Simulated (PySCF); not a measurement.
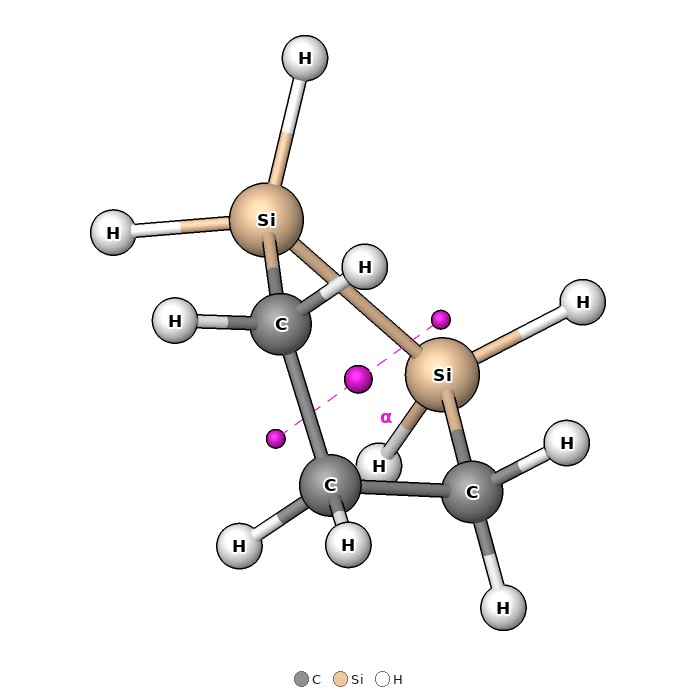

The small points mark where nucleus-independent chemical shifts (NICS) were computed: at the centre of each lettered ring and 1 Å above and below it. Computed geometry: PBE0-D3(BJ)/def2-SVP optimisation. No frequency run is at hand to confirm it as a minimum. Method: GIAO OPBE/pcSseg-1 NMR shielding, non-relativistic, gas phase (PySCF 2.14.0).

Give NICS(0), NICS(1) and the out-of-plane component NICS(1)zz for each ring (means of the two sides).

```csv
ring,members,NICS(0),NICS(1),NICS(1)zz
α,C3Si2,−4.7,−4.1,−2.3
```

Values in ppm.

Question. What do the values say about the ring currents?

Answer. Ring α: weak, as in a non-aromatic ring. NICS is one index among several.

Cost: the OPBE/pcSseg-1 NMR shielding run behind this (15 atoms in its input) needed 19 s of wall time on one thread of Arm Neoverse V2, with a peak memory of 0.81 GiB. The host was shared with other jobs.
